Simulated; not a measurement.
# YWC2: a closer look at a trial structure

Aim: for this structure of YWC2, compute bands, density of states and charges.

Method: DFT PBE, scalar-relativistic, plane waves, PAW.

3 further runs of the same task are left out: 1 that didn't finish, 2 set aside as unsound or not needed.

## 1. The structure to begin with

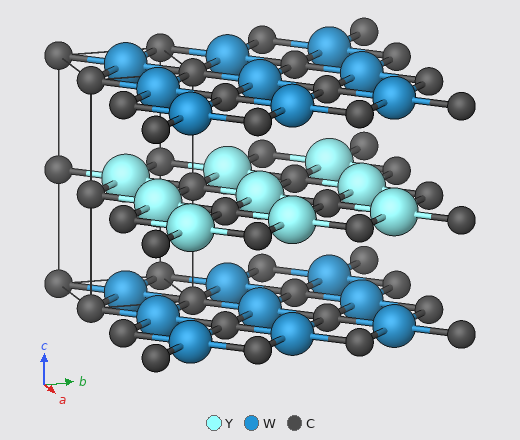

The starting structure, seen slightly off an axis (yttrium light teal, tungsten blue, carbon dark grey). 3×3×1 cells are drawn. Atoms on the faces are drawn again on the opposite ones.

Coordinates:

```cif
data_structure
_symmetry_space_group_name_H-M 'P 1'
_symmetry_Int_Tables_number 1
_cell_length_a 3.1228
_cell_length_b 3.1228
_cell_length_c 6.8742
_cell_angle_alpha 90.000
_cell_angle_beta 90.000
_cell_angle_gamma 90.000
_cell_volume 67.04
loop_
_atom_site_label
_atom_site_type_symbol
_atom_site_fract_x
_atom_site_fract_y
_atom_site_fract_z
_atom_site_occupancy
Y1 Y 0.50000 0.50000 0.50000 1
W1 W 0.50000 0.50000 0.00000 1
C1 C 0.00000 0.00000 0.00000 1
C2 C 0.00000 0.00000 0.50000 1
```

The cell was relaxed beforehand at this level, from a generated guess; it needn't be the stable form of this composition. At a tolerance of 0.05 Å it has space group P4/mmm (No. 123); it has 16.76 Å³/atom, an uncorrected energy of +1.29 eV/atom over the elements.

## 2. Static run: bands, density of states and charges

The input, input.yaml:

```yaml
crystal:
  lattice:
    - [3.1228097611, 0.0, 0.0]
    - [0.0, 3.1228097611, 0.0]
    - [0.0, 0.0, 6.8742020901]
  atoms:
    - { symbol: "Y", position: [0.5, 0.5, 0.5] }
    - { symbol: W, position: [0.5, 0.5, 0.0] }
    - { symbol: C, position: [0.0, 0.0, 0.0] }
    - { symbol: C, position: [0.0, 0.0, 0.5] }
basis:
  ecutwfc: 420
kpoints:
  mp_grid: { grid: [14, 14, 8] }
  band_path:
    path:
      - [[0.0, 0.0, 0.0], [0.0, 0.5, 0.0], [0.5, 0.5, 0.0], [0.0, 0.0, 0.0], [0.0, 0.0, 0.5], [0.0, 0.5, 0.5], [0.5, 0.5, 0.5], [0.0, 0.0, 0.5]]
      - [[0.0, 0.5, 0.0], [0.0, 0.5, 0.5]]
      - [[0.5, 0.5, 0.0], [0.5, 0.5, 0.5]]
    npoints: 14
hamiltonian:
  xc: pbe
scf:
  occupations: { method: gaussian, width: 0.1 }
  n_extra_bands: 10
output:
  forces: true
  stress: true
  eigenvalues: true
  populations: true
  dos: { projected: true, de: 0.02, nscf_kmesh: { grid: [17, 17, 10] } }
  bader: true
  write_density: true
  write_potential: true
  elf: true
  volumetric_format: npy
```

Run with:

```bash
$ dft run input.yaml --threads 1 --pin off --max-ram 2048MiB --backend cpu --events-out ev --progress --plain --runs-dir out
```

Log:

```text
Warning: RAYON_NUM_THREADS=1 ignored (pool sized by the plan → 1); use --threads N
scf.n_extra_bands = 10 over 17 filled bands (N_el = 33.0): the run solves 27 bands
Engine: dft, aarch64-unknown-linux-gnu
Pseudopotentials: kind: paw
Pseudopotential: Y, paw, valence charge 11, recommended cutoff 420 eV (normal), Y.paw
Pseudopotential: W, paw, valence charge 14, recommended cutoff 420 eV (normal), W.paw
Pseudopotential: C, paw, valence charge 4, recommended cutoff 420 eV (normal), C.paw
Functional definition: PBE
  parameter kappa = 0.804
  parameter beta = 0.06672455060314922
  exchange = pbe_x(kappa = kappa, mu = beta*pi^2/3)
  correlation = pbe_c(beta = beta)
Crystal: 4 atoms, lattice volume = 67.037 Å³
Basis set: ecut = 420 eV, 1343 PW (Γ), exchange–correlation on 48×48×96 points (8 copies of the dense FFT grid, shifted against one another)
Bands: 27, of which v1, the nominal top of the filled ones, is band 17 counted from 1 (16 counted from 0)
Symmetry: 16 space group operations
Space group: P4/mmm (ITA 123), of the structure as read, at distance tolerance 4.1e-5 Å
k-points: 180 of 1568
Non-local potential: Y, projectors of the file, l = 0: 3, l = 1: 2, l = 2: 2, l = 3: 1
Non-local potential: W, projectors of the file, l = 0: 3, l = 1: 2, l = 2: 2, l = 3: 1
Non-local potential: C, projectors of the file, l = 0: 2, l = 1: 2, l = 2: 1
PAW form: soft (Blöchl's): semilocal exchange-correlation on the pseudo side does not see the compensation charge
PAW one-centre angular grid: Y, 590 points (default); XC on 64 Gauss nodes
PAW one-centre angular grid: W, 590 points (default); XC on 64 Gauss nodes
PAW one-centre angular grid: C, 110 points (default); XC on 64 Gauss nodes
Initial density: superposition of atomic densities (neutral atoms: chi_scale 0, normalization atom), corrected by the library's trained network
Initial wavefunctions: pseudopotential atomic-orbital guess
Functional: x = pbe(κ = 0.804, μ = 0.2195149727645171), c = pbe(β = 0.06672455060314922)
SCF iter   1: F=—  HF=-14730.305780 eV  |F-HF|=—  |Δ(HF+E_count)|=         —  Δρ=1.45e-2  dr2=7.88e-1  ethr=1.77e-3  ⟨swp⟩=5.3  Hψ=21971  notcnv=0  defer=180
preconditioner: auto → Kerker (q_TF=auto, 2.424 Å⁻¹)  [metal: Δε(μ)=0.003 eV  Ē_g=8.628 eV  σ=0.100 eV  W_gap=0.02  n_scr=16 (ndim 8)  ℏωp=18.7 eV  f_vac=0.000  D(μ)=3.96/eV (n_scr^D=38)]
SCF iter   2: F=—  HF=-14730.270210 eV  |F-HF|=—  |Δ(HF+E_count)|=   3.56e-2  Δρ=8.38e-3  dr2=2.51e-1  ethr=1.77e-3  ⟨swp⟩=1.0  Hψ=6303  notcnv=0  defer=188
SCF iter   3: F=—  HF=-14730.248950 eV  |F-HF|=—  |Δ(HF+E_count)|=   2.13e-2  Δρ=1.56e-3  dr2=6.61e-3  ethr=7.62e-4  ⟨swp⟩=1.0  Hψ=4224  notcnv=0  defer=205
SCF iter   4: F=—  HF=-14730.247883 eV  |F-HF|=—  |Δ(HF+E_count)|=   1.07e-3  Δρ=4.26e-4  dr2=1.88e-4  ethr=2.00e-5  ⟨swp⟩=1.1  Hψ=5288  notcnv=0  defer=286
SCF iter   5: F=—  HF=-14730.247881 eV  |F-HF|=—  |Δ(HF+E_count)|=   1.86e-6  Δρ=1.09e-4  dr2=1.32e-5  ethr=5.70e-7  ⟨swp⟩=2.1  Hψ=5795  notcnv=0  defer=295
SCF iter   6: F=—  HF=-14730.247879 eV  |F-HF|=—  |Δ(HF+E_count)|=   2.24e-6  Δρ=3.06e-5  dr2=9.27e-7  ethr=4.01e-8  ⟨swp⟩=2.3  Hψ=6026  notcnv=0  defer=303
SCF iter   7: F=-14730.247879 eV  HF=-14730.247879 eV  |F-HF|=6.79e-9  |Δ(HF+E_count)|=   1.82e-7  Δρ=7.65e-6  dr2=6.00e-8  ethr=3.03e-10  ⟨swp⟩=13.8  Hψ=31194  notcnv=0
SCF 1 converged in 7 iterations: F = -14730.247879 eV  dr2 = 6.00e-8
NSCF: frozen V_eff on 129 k-points
NSCF: frozen V_eff on 270 k-points
SCF converged after 7 iterations
Free energy (F): -14730.247879 eV
Harris-Foulkes:  -14730.247879 eV  (|F-HF|=6.79e-9)
Internal energy: -14730.228632 eV  (E = F + TS)
E sigma→0 (E₀):  -14730.238255 eV
Entropy (-TS):   -0.019247 eV (-4.812 meV/atom)
Fermi energy:    10.705978 eV
--- Per-component energies (eV) ---
  E_band       = -300.732292
  E_kinetic    = 925.666783
  E_local      = -1903.424323  (includes V_loc(G=0)·N_el)
  E_nonlocal   = 106.799136
  E_hartree    = 656.505341
  E_xc         = -533.564251
  E_vxc        = -553.192861  (∫ρ·V_xc dr)
  E_paw        = -11584.735558  (= ΣΔE_a)
  E_vpaw       = -189.599789  (= ΣTr[D̂ρ^β])
  E_aug_tail   = -0.000047  (compensation charges beyond the density's cutoff)
  E_ewald      = -2397.475712
  E_smearing   = -0.019247  (= −TS)
  E_closure    = 0.000000  (closes the sum)
  Σ components = -14730.247879   (vs F -14730.247879, Δ=0.00e0)
--- Forces (eV/Å), atoms counted from 1 ---
  atom   1  Y      0.00000000     0.00000000     0.00000000
  atom   2  W      0.00000000     0.00000000     0.00000000
  atom   3  C     -0.00000000     0.00000000     0.00000000
  atom   4  C     -0.00000000     0.00000000     0.00000000
  max |Σ_I F_I| component: 3.16e-30 eV/Å
--- Stress (GPa, compression-positive) ---
        0.000474       0.000000       0.000000
        0.000000       0.000474       0.000000
        0.000000       0.000000      -0.036589
  P = ⅓ Tr σ = -0.0119 GPa (-0.119 kbar)
--- Band table (eV; the first three rows and the last of 180) ---
  k-point 0: bands = ["-63.7630", "-29.8131", "-27.9364", "-27.9364", "-27.7334", "-10.0130", "-9.5473", "-9.5473", "-1.5005", "1.0557", "7.6562", "7.7206", "8.7465", "10.5556", "10.5556", "11.2146", "11.4482", "11.7298", "11.7298", "11.7508", "12.4472", "12.4472", "15.6041", "16.8174", "16.8174", "17.0960", "17.4727"]
  k-point 1: bands = ["-63.7630", "-29.8132", "-27.9364", "-27.9364", "-27.7333", "-10.0137", "-9.5473", "-9.5473", "-1.4968", "1.0491", "7.6962", "7.7211", "8.7443", "10.5553", "10.5553", "11.2360", "11.4461", "11.7321", "11.7321", "11.7508", "12.4509", "12.4509", "15.1740", "16.7928", "16.7928", "17.2086", "17.4725"]
  k-point 2: bands = ["-63.7630", "-29.8133", "-27.9364", "-27.9364", "-27.7331", "-10.0155", "-9.5474", "-9.5474", "-1.4879", "1.0331", "7.7222", "7.8028", "8.7245", "10.5549", "10.5549", "11.3156", "11.4409", "11.7378", "11.7378", "11.7508", "12.4600", "12.4600", "14.4105", "16.7341", "16.7341", "17.2982", "17.4721"]
  k-point 179: bands = ["-63.7414", "-29.5433", "-28.1695", "-28.1695", "-27.6858", "-10.6061", "-10.6061", "-9.7261", "-0.1991", "1.2053", "8.1129", "8.1129", "9.5360", "9.5360", "10.5360", "11.1099", "11.2233", "11.8712", "11.8712", "13.0903", "13.0903", "13.9067", "14.5969", "16.1982", "16.6853", "20.6591", "21.5497"]
--- Löwdin populations: 4 sites ---
  site symbol       q [e]
     0      Y     10.5069
     1      W     13.2556
     2      C      4.7009
     3      C      4.4490
  spilling = 0.002653 (of n_electrons = 33.000000)
--- Bader charges: 4 sites ---
  site symbol  charge [e]  shift [e]
     0      Y      1.5819     0.0002
     1      W      1.1345     0.0021
     2      C     -1.3840     0.0021
     3      C     -1.3325     0.0002
  estimated error of the sums over rays = 6.0e-4 e
```

It took 65 s on 1 thread of Arm Neoverse V2, shared host; peak memory 0.58 GiB.

Per atom:

```csv
atom,Löwdin electrons,Bader charge (e),Bader volume (Å³)
Y1,10.51,+1.58,14.6
W2,13.26,+1.13,20.9
C3,4.70,-1.38,15.1
C4,4.45,-1.33,16.5
```

bands.tsv at the labelled points (eV, zero at the Fermi level; the bands nearest the Fermi level):

```tsv
point	band 13	band 14	band 15	band 16	band 17	band 18	band 19	band 20
Γ	-1.96	-0.15	-0.15	0.51	0.74	1.02	1.02	1.04
X	-4.12	-3.43	-2.04	-1.19	-0.92	1.41	2.59	3.38
M	-1.29	-1.29	-0.73	-0.14	1.08	1.08	1.25	2.87
Γ	-1.96	-0.15	-0.15	0.51	0.74	1.02	1.02	1.04
Z	-2.06	-0.15	-0.15	0.73	0.84	1.04	1.04	1.04
R	-3.62	-3.44	-2.04	-1.93	-0.37	1.43	1.81	2.63
A	-1.17	-1.17	-0.17	0.40	0.52	1.17	1.17	2.38
Z	-2.06	-0.15	-0.15	0.73	0.84	1.04	1.04	1.04
X	-4.12	-3.43	-2.04	-1.19	-0.92	1.41	2.59	3.38
R	-3.62	-3.44	-2.04	-1.93	-0.37	1.43	1.81	2.63
M	-1.29	-1.29	-0.73	-0.14	1.08	1.08	1.25	2.87
A	-1.17	-1.17	-0.17	0.40	0.52	1.17	1.17	2.38
```

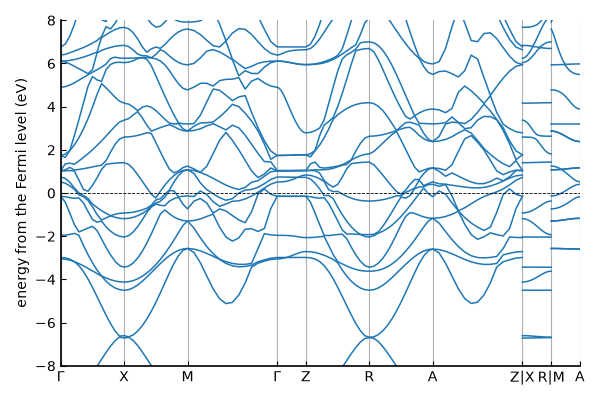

Bands along the path. Deeper bands lie below the window drawn.

States per cell in windows of 1 eV, from dos.tsv and pdos.tsv (zero at the Fermi level):

```csv
from,to,total,Y 4d,W 5d,C 2p
-8,-7,0.59,0.09,0.00,0.01
-7,-6,0.34,0.01,0.08,0.13
-6,-5,0.72,0.00,0.23,0.38
-5,-4,0.92,0.01,0.35,0.48
-4,-3,3.28,0.18,1.30,1.65
-3,-2,1.68,0.25,0.33,0.94
-2,-1,2.65,0.62,0.66,1.09
-1,0,3.58,0.65,1.31,1.31
0,1,3.01,0.34,1.29,1.15
1,2,1.62,0.11,0.94,0.42
2,3,2.32,0.45,1.03,0.54
3,4,2.40,0.88,0.66,0.55
4,5,1.81,0.78,0.32,0.35
5,6,1.90,0.95,0.26,0.27
```

A further 19 or so states lie below the table's range.

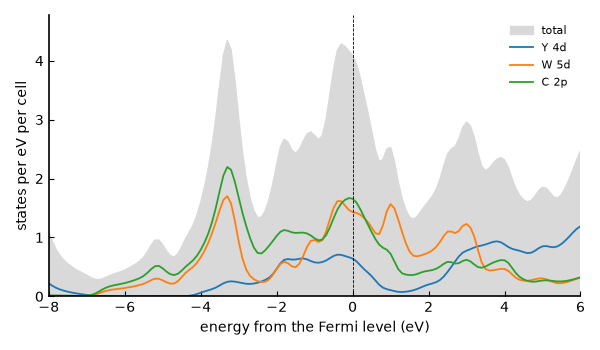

Total and projected density of states, smoothed over about 0.40 eV.

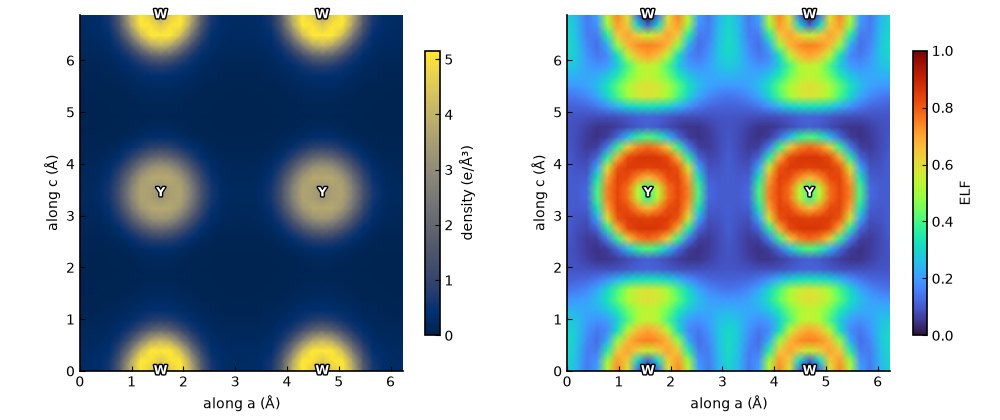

Density (left) and ELF (right) in a lattice plane of the grid's cell (edges 3.12 and 6.87 Å, at 0.500 of the third edge), which holds Y and W. Only atoms in the plane are labelled. Both are smooth fields of the valence electrons: close to the nuclei they are not physical.

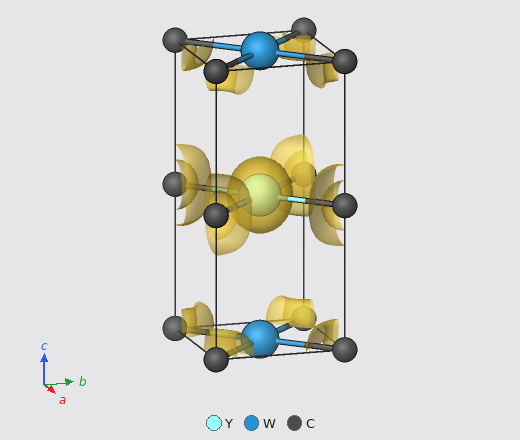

Surface of ELF = 0.76, drawn in one cell.

The highest ELF values outside the cores: 0.82 beside C, off the lines to its neighbours, 0.8 Å from C; 0.82 in the shell around C, 0.7 Å from C; 0.60 beside W, off the lines to its neighbours, 1.4 Å from W.

## 3. The same system, input altered

The input, input.yaml:

```yaml
crystal:
  lattice:
    - [3.1228097611, 0.0, 0.0]
    - [0.0, 3.1228097611, 0.0]
    - [0.0, 0.0, 6.8742020901]
  atoms:
    - { symbol: "Y", position: [0.5, 0.5, 0.5] }
    - { symbol: W, position: [0.5, 0.5, 0.0] }
    - { symbol: C, position: [0.0, 0.0, 0.0] }
    - { symbol: C, position: [0.0, 0.0, 0.5] }
basis:
  ecutwfc: 420
kpoints:
  mp_grid: { grid: [14, 14, 8] }
hamiltonian:
  xc: pbe
scf:
  occupations: { method: fermi_dirac, width: 5.0 }
  max_iter: 75
output:
  forces: true
  eigenvalues: true
  stress: true
```

Run with:

```bash
$ dft run input.yaml --threads 1 --pin off --max-ram 2048MiB --backend cpu --events-out ev --progress --plain --runs-dir out
```

Log (excerpt; [...] marks lines left out):

```text
Warning: RAYON_NUM_THREADS=1 ignored (pool sized by the plan → 1); use --threads N
band count auto-derived: 136 (N_el = 33.0; filled up to band 17; 21 by the electrons, moments and atoms)
[...]
[... 5 set-up lines as earlier in the session ...]
[...]
Crystal: 4 atoms, lattice volume = 67.037 Å³
Basis set: ecut = 420 eV, 1343 PW (Γ), exchange–correlation on 48×48×96 points (8 copies of the dense FFT grid, shifted against one another)
Bands: 136, of which v1, the nominal top of the filled ones, is band 17 counted from 1 (16 counted from 0)
[... 1 set-up line as earlier in the session ...]
[...]
k-points: 180 of 1568
[...]
SCF iter   1: F=—  HF=-14811.333985 eV  |F-HF|=—  |Δ(HF+E_count)|=         —  Δρ=6.52e-2  dr2=4.81e0  ethr=1.77e-3  ⟨swp⟩=7.5  Hψ=105579  notcnv=0
[...]
SCF iter   8: F=-14809.944991 eV  HF=-14809.944991 eV  |F-HF|=3.92e-8  |Δ(HF+E_count)|=   9.31e-8  Δρ=9.36e-6  dr2=9.00e-8  ethr=3.03e-10  ⟨swp⟩=5.4  Hψ=96328  notcnv=0
[...]
SCF converged after 8 iterations
Free energy (F): -14809.944991 eV
[...]
E sigma→0 (E₀):  -14741.476103 eV
Entropy (-TS):   -136.937778 eV (-34234.444 meV/atom)
Fermi energy:    9.291408 eV
[...]
--- Forces (eV/Å), atoms counted from 1 ---
  atom   1  Y      0.00000000     0.00000000     0.00000000
  atom   2  W      0.00000000     0.00000000     0.00000000
  atom   3  C     -0.00000000     0.00000000     0.00000000
  atom   4  C     -0.00000000     0.00000000     0.00000000
[...]
--- Stress (GPa, compression-positive) ---
      121.859885       0.000000       0.000000
        0.000000     121.859885       0.000000
        0.000000       0.000000      43.491494
  P = ⅓ Tr σ = 95.7371 GPa (957.371 kbar)
--- Band table (eV; the first three rows and the last of 180) ---
[...]
```

Wall time 66 s (1 thread of Arm Neoverse V2, shared host); peak memory 1.3 GiB.

## 4. A look at that input

This run ends as converged. It gives a pressure of 96 GPa, far from the sound run.

In the input, scf.occupations.method is fermi_dirac; scf.occupations.width is 5.0. The width is far wider than usual, so occupations near the Fermi level are blurred and the entropy term grows. A Fermi-Dirac width of 5 eV is an electron temperature of 58000 K.

The way back: set scf.occupations.method to gaussian and scf.occupations.width to 0.1.

```csv
run,ending,energy change,pressure (GPa),gap (eV),force (eV/Å),cycles,time
step 2,converged,0,0.0,0.00,0.00,7,65 s
altered,converged,-2.81 eV/atom (σ→0),95.7,0.00,0.00,8,66 s
```

Changing the smearing moves the energy by -2.81 eV/atom (σ→0 values), and the pressure goes from 0.0 to 95.7 GPa.

## 5. Results

```
                 quantity                                 value
                      gap                          none (metal)
states at the Fermi level                  4.49 per eV per cell
            Bader charges  Y +1.58, W +1.13, C -1.38 to -1.33 e
```

In words: Bands cross the Fermi level: a metal at this level of theory. Of the projected weight within 0.25 eV of the Fermi level, the largest part is C 2p (41 %) and W 5d (36 %). Bader charges reach 1.6 e, so charge transfer in this metal is strong. Spin-orbit coupling is left out, which matters for the bands of W.
